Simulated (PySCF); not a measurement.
# One shape, several levels: doublet C4H5NS+

Aim: a comparison of 6 runs (U-r2SCAN/cc-pVDZ, UB2PLYP/cc-pVDZ, UB3LYP/cc-pVDZ, UBHLYP/cc-pVDZ, UBLYP/cc-pVDZ, UTPSS/cc-pVDZ) of doublet C4H5NS+. 

The results are computed with PySCF 2.14.0.

## (1) The system as given

C4H5NS+ has 11 atoms, charge +1, and is taken as a doublet. SMILES of the parent species: `Cc1cncs1`. The shape is that of a GFN2-xTB optimisation. That shape belongs to the parent species and isn't relaxed for this state.

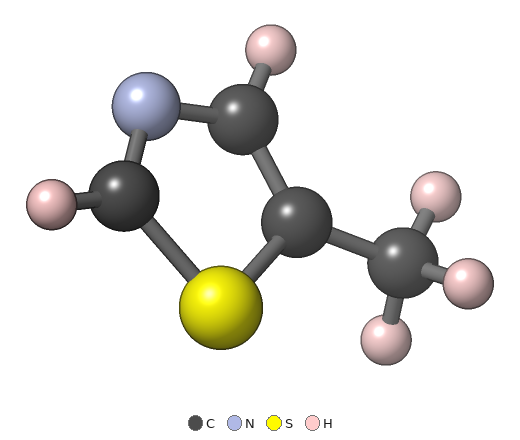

The structure, seen from a chosen angle (carbon dark grey, nitrogen light blue, sulfur yellow, hydrogen pink).

## (2) A single-point energy at U-r2SCAN/cc-pVDZ (run 1)

The input, geometry.xyz:

```xyz
11
C4H5NS
C     -0.176370    -0.411530     1.713900
C     -0.096960    -0.047860     0.277040
C      0.972610    -0.105410    -0.563340
N      0.746620     0.293800    -1.837130
C     -0.466460     0.659830    -2.008170
S     -1.474900     0.548720    -0.596050
H      0.790230    -0.772500     2.057100
H     -0.921010    -1.191550     1.871780
H     -0.464520     0.451840     2.312950
H      1.957790    -0.438230    -0.291070
H     -0.867030     1.012890    -2.937000
```

The input, calc.py:

```python
from pyscf import gto, dft

system = gto.M(
    atom='geometry.xyz',
    spin=1,
    max_memory=1860,
    charge=1,
    verbose=3,
    basis='cc-pvdz',
)

mf = dft.UKS(system)
mf.xc = 'r2scan'
mf.grids.level = 5
mf.conv_tol = 1e-10
mf.kernel()
if not mf.converged:
    mf = mf.newton().run(mf.mo_coeff, mf.mo_occ)

e_tot = mf.e_tot
print(f'total energy: {e_tot:.8f} hartree')
```

On the command line:

```console
OMP_NUM_THREADS=1 python calc.py
```

What it wrote:

```text
WARN: HOMO -0.278202796309703 >= LUMO -0.278202796309702

converged SCF energy = -607.913156298451  <S^2> = 0.76998337  2S+1 = 2.0198845
total energy: -607.91315630 hartree
```

Wall time 2.5 min (1 thread of Intel Xeon Platinum 8488C (Sapphire Rapids), shared host); peak memory 0.67 GiB.

## (3) The energy at UB2PLYP/cc-pVDZ (run 2)

The input, input.py:

```python
from pyscf import gto, dft, mp

mol = gto.Mole()
mol.atom = '''
C       -0.176370      -0.411530       1.713900
C       -0.096960      -0.047860       0.277040
C        0.972610      -0.105410      -0.563340
N        0.746620       0.293800      -1.837130
C       -0.466460       0.659830      -2.008170
S       -1.474900       0.548720      -0.596050
H        0.790230      -0.772500       2.057100
H       -0.921010      -1.191550       1.871780
H       -0.464520       0.451840       2.312950
H        1.957790      -0.438230      -0.291070
H       -0.867030       1.012890      -2.937000
'''
mol.charge = 1
mol.spin = 1
mol.max_memory = 1860
mol.verbose = 4
mol.basis = 'cc-pvdz'
mol.build()

ks = dft.UKS(mol, xc='0.53*HF + 0.47*B88, 0.73*LYP')
ks.grids.level = 5
ks.conv_tol = 1e-10
ks.kernel()
if not ks.converged:
    ks = ks.newton().run(ks.mo_coeff, ks.mo_occ)

pt = mp.MP2(ks, frozen=10).run()
e_final = ks.e_tot + 0.27 * pt.e_corr
print('PT2 part  %.8f' % (0.27 * pt.e_corr))
print('Final energy', e_final)
```

On the command line:

```console
OMP_NUM_THREADS=1 python input.py
```

What it wrote:

```text
PySCF version 2.14.0

[... 62 lines left out ...]
WARN: HOMO -0.240095671063601 >= LUMO -0.240095671063603
[... 78 lines left out ...]
converged SCF energy = -607.426973450495  <S^2> = 0.7771231  2S+1 = 2.0269416
[... 1 line left out ...]
******** <class 'pyscf.mp.ump2.UMP2'> ********
nocc = (np.int64(16), np.int64(15)), nmo = (103, 103)
frozen orbitals 10
E(UMP2) = -608.39928617421  E_corr = -0.972312723714931
E(SCS-UMP2) = -608.368851317551  E_corr = -0.941877867055475
E_corr(same-spin) = -0.259497001618203
E_corr(oppo-spin) = -0.712815722096729
PT2 part  -0.26252444
Final energy -607.6894978858985
```

It took 77 s on 1 thread of Intel Xeon Platinum 8488C (Sapphire Rapids), shared host; peak memory 0.64 GiB.

## (4) The energy at UB3LYP/cc-pVDZ (run 3)

The input, job.py:

```python
from pyscf import gto, dft

system = gto.M(
    atom='''
C     -0.176370    -0.411530     1.713900
C     -0.096960    -0.047860     0.277040
C      0.972610    -0.105410    -0.563340
N      0.746620     0.293800    -1.837130
C     -0.466460     0.659830    -2.008170
S     -1.474900     0.548720    -0.596050
H      0.790230    -0.772500     2.057100
H     -0.921010    -1.191550     1.871780
H     -0.464520     0.451840     2.312950
H      1.957790    -0.438230    -0.291070
H     -0.867030     1.012890    -2.937000
''',
    charge=1,
    max_memory=1860,
    verbose=4,
    spin=1,
    basis='cc-pvdz',
)

calc0 = dft.UKS(system)
calc0.xc = 'b3lyp'
calc0.grids.level = 5
calc0.conv_tol = 1e-10
calc0.kernel()
if not calc0.converged:
    calc0 = calc0.newton().run(calc0.mo_coeff, calc0.mo_occ)

e_final = calc0.e_tot
print('E = %.10f Eh' % e_final)
```

On the command line:

```console
OMP_NUM_THREADS=1 python job.py
```

What it wrote:

```text
PySCF version 2.14.0

[... 60 lines left out ...]
WARN: HOMO -0.266496480586549 >= LUMO -0.26649648058655
[... 4 lines left out ...]
WARN: beta  nocc = 25  HOMO -0.45420072101563 >= LUMO -0.4540709304284
[... 1 line left out ...]
WARN: HOMO -0.45420072101563 >= LUMO -0.4540709304284
[... 74 lines left out ...]
converged SCF energy = -608.067170364276  <S^2> = 0.76095041  2S+1 = 2.0109206
E = -608.0671703643 Eh
```

It took 72 s on 1 thread of Intel Xeon Platinum 8488C (Sapphire Rapids), shared host; peak memory 0.64 GiB.

Runs 4 to 5 aren't shown in full; the table further down has their settings and results.

## (5) A single-point energy at UTPSS/cc-pVDZ (run 6)

The input, input.py:

```python
from pyscf import gto, dft

mol = gto.Mole()
mol.atom = '''
C     -0.333291    -0.777679     3.238802
C     -0.183228    -0.090442     0.523530
C      1.837967    -0.199196    -1.064558
N      1.410907     0.555202    -3.471673
C     -0.881482     1.246898    -3.794891
S     -2.787157     1.036931    -1.126371
H      1.493318    -1.459813     3.887356
H     -1.740457    -2.251703     3.537152
H     -0.877816     0.853854     4.370842
H      3.699687    -0.828135    -0.550043
H     -1.638449     1.914085    -5.550126
'''
mol.basis = 'cc-pvdz'
mol.spin = 1
mol.verbose = 3
mol.charge = 1
mol.max_memory = 1860
mol.unit = 'bohr'
mol.build()

mf = dft.UKS(mol, xc='tpss')
mf.grids.level = 5
mf.conv_tol = 1e-10
mf.kernel()
if not mf.converged:
    mf = mf.newton().run(mf.mo_coeff, mf.mo_occ)

e_tot = mf.e_tot
print('E = %.10f Eh' % e_tot)
```

On the command line:

```console
OMP_NUM_THREADS=1 python input.py
```

What it wrote:

```text
WARN: HOMO -0.275122228203142 >= LUMO -0.275122228203141

converged SCF energy = -608.123300311834  <S^2> = 0.76007118  2S+1 = 2.0100459
E = -608.1233003118 Eh
```

Run time: 2.2 min. Hardware: 1 thread of Intel Xeon Platinum 8488C (Sapphire Rapids), shared host; peak memory 0.69 GiB.

## (6) All runs side by side

```tsv
run	level	frozen core orbitals	energy (Eh)	HOMO energy (eV)	LUMO energy (eV)	⟨S²⟩	wall time
1	U-r2SCAN/cc-pVDZ	–	-607.913156	-12.51	-11.63	0.770	2.5 min
2	UB2PLYP/cc-pVDZ	10	-607.689498	-14.86	-9.35	0.777	77 s
3	UB3LYP/cc-pVDZ	–	-608.067170	-13.39	-11.17	0.761	72 s
4	UBHLYP/cc-pVDZ	–	-607.923847	-14.96	-9.78	0.772	69 s
5	UBLYP/cc-pVDZ	–	-607.964063	-11.94	-11.73	0.756	65 s
6	UTPSS/cc-pVDZ	–	-608.123300	-12.25	-11.76	0.760	2.2 min
```

## (7) Summary of results

```
                                 quantity          value
                      run 6: total energy  -608.12330 Eh
run 6: HOMO energy (highest over α and β)      -12.25 eV
 run 6: LUMO energy (lowest over α and β)      -11.76 eV
                              run 6: ⟨S²⟩          0.760
```

What this shows: Totals of different functionals can't be ranked against each other. All runs together took 9.3 min, the longest 2.5 min.
